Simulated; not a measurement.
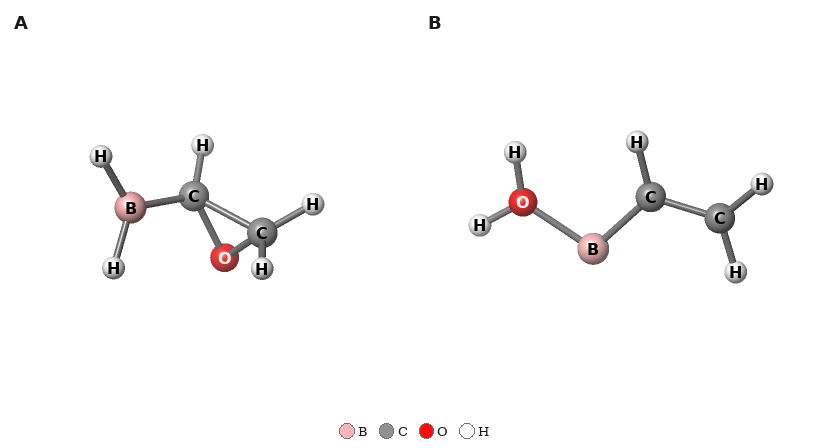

2 stationary structures of one formula. Geometries: PBE0-D4/def2-TZVP. Electronic energies: RHF-CCSD(T) (frozen core)/def2-TZVPP, without zero-point energy. No frequency run is at hand to confirm each as a minimum. Each is one conformer, not always the lowest.

### Rank them by energy, lowest first.

A is lowest; B lies 164.8 kJ/mol above it.

Give E(B) − E(A) in kJ/mol at these levels too: PBE-D4/def2-TZVPP; PBE0-D4/def2-TZVPP; r2SCAN-D4/def2-TZVPP; RHF-CCSD(T) (frozen core)/def2-TZVPP; PBE0-D4/def2-TZVP; ωB97M-V/def2-TZVPP; B3LYP-D4/def2-TZVPP.

```tsv
level	E(B) − E(A) (kJ/mol)
PBE-D4/def2-TZVPP	+172.6
PBE0-D4/def2-TZVPP	+184.5
r2SCAN-D4/def2-TZVPP	+182.6
RHF-CCSD(T) (frozen core)/def2-TZVPP	+164.8
PBE0-D4/def2-TZVP	+190.3
ωB97M-V/def2-TZVPP	+169.9
B3LYP-D4/def2-TZVPP	+164.7
```

Run times: 14 timed runs behind this (inputs of 9 atoms) took 2.8 to 76 s of wall time each (median 4.6 s), on 2 threads of Intel Xeon Platinum 8259CL. The hosts were shared with other jobs. The program was a development build.
